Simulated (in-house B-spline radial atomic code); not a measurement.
The Ir⁺ ion in the configuration [Xe] 4f14 5d6 6s1 6d1 (high spin). Level of theory: scalar-relativistic (spin-free one-electron X2C) wB97X, spin-polarised, spherical density, exact exchange averaged over the configuration, Fermi nucleus, basis-set limit. Computed with an in-house B-spline radial code. Radial functions and radii carry no picture-change correction.

```
Z = 77
electrons = 76.0
configuration = [Xe] 4f14 5d6 6s1 6d1
hamiltonian = x2c
method = wb97x
spin_polarised = True
nucleus = fermi
rms_radius = 5.4032
mass_number = 193
atomic_mass = 192.962923753
speed_of_light = 137.035999084
exact_exchange = averaged over the configuration
```

The run was one of a batch (task.json lists them), launched with:
```bash
python run_scf.py task.json out
```

Wanted: the radial probability densities P² of 6d up and 5d up, each times its occupation.

5d up: outer maximum at 1.28 bohr, ⟨r⟩ = 1.57 bohr, 2 nodes, eigenvalue −27.3 eV; 6d up: outer maximum at 5.25 bohr, ⟨r⟩ = 6.03 bohr, 3 nodes, eigenvalue −5.52 eV.

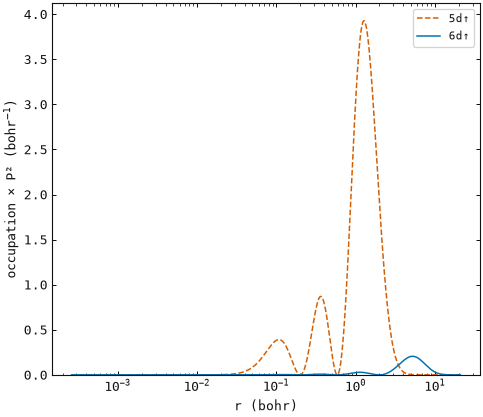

The run behind this took 5.7 s of wall time on one thread (processor not recorded).
